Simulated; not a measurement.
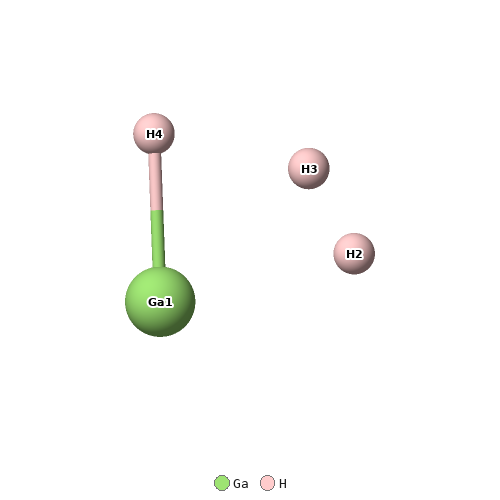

The system is the reacting system GaH3; the picture shows the reference structure. The first coordinate is: distance H2–H3 (bond that forms); the second: distance Ga1–H2 (bond that breaks). Relaxed at each point: all other coordinates. Grid: 13 × 13 points. Points are written as (first, second). Energies: kJ/mol, counted from a guessed transition structure relaxed with its forming and breaking bonds held. Energies and slopes of some neighbouring points disagree (a jump in structure or state, or too coarse a mesh). The reference is spin-restricted, so regions where a bond is pulled apart into radicals lie too high. All numbers below come from RKS r2SCAN-D4/def2-TZVP.

Its coordinates:

```
atom    x (Å)    y (Å)    z (Å)
  Ga  -1.0630   0.3327  -0.5181
   H   0.8284  -0.3398  -0.7677
   H   0.7385  -0.2423   0.1994
   H  -0.5039   0.2493   1.0865
```

Range: distance H2–H3 (bond that forms) from 0.666 to 2.466 Å; distance Ga1–H2 (bond that breaks) from 1.377 to 3.177 Å.

Predict the map.

Answer. The lowest grid point is at (0.747 Å, 2.633 Å), −37 kJ/mol from a guessed transition structure relaxed with its forming and breaking bonds held. Some other grid points that lie below all their computed neighbours, which need not make them true minima: (2.280 Å, 1.695 Å) (0.16 kJ/mol higher). The highest grid point, (2.466 Å, 3.177 Å), lies 224 kJ/mol above the lowest.

```csv
"second ↓, first →",0.666,0.747,0.858,0.984,1.122,1.269,1.423,1.584,1.750,1.922,2.099,2.280,2.466
3.177,−21,−35,−19,23,74,116,144,162,173,180,184,186,187
2.991,−22,−36,−20,21,69,106,130,145,153,158,160,162,163
2.810,−22,−36,−21,18,62,95,114,125,130,133,135,135,136
2.633,−22,−37,−23,14,54,81,95,102,105,106,107,107,107
2.461,−21,−37,−24,10,45,65,74,77,78,78,77,77,77
2.295,−20,−36,−25,6,34,47,51,51,50,48,47,46,46
2.134,−16,−33,−24,2,23,29,28,26,22,20,18,17,17
1.980,−9,−28,−22,1,13,12,8,2,−2,−6,−8,−8,−8
1.833,4,−17,−14,4,7,1,−8,−15,−21,−25,−27,−28,−27
1.695,24,1,0,14,9,−2,−14,−23,−30,−34,−36,−37,−37
1.569,55,29,25,36,24,8,−6,−17,−24,−28,−30,−31,−31
1.458,99,71,63,72,54,34,19,7,−1,−5,−7,−8,−8
1.377,146,116,105,113,91,70,53,41,33,28,26,25,25
```

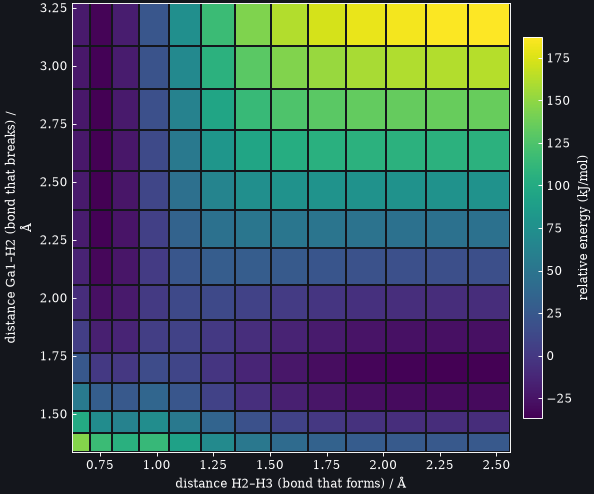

Drawn: one coloured cell a grid point.

Each point was launched as `dft run input.yaml --threads 1 --pin off --max-ram 2560MiB --backend cpu --events-out ev --progress --plain --runs-dir out`. The whole map (169 points run) took 13 min on 1 thread of Arm Neoverse V1, on a shared host.
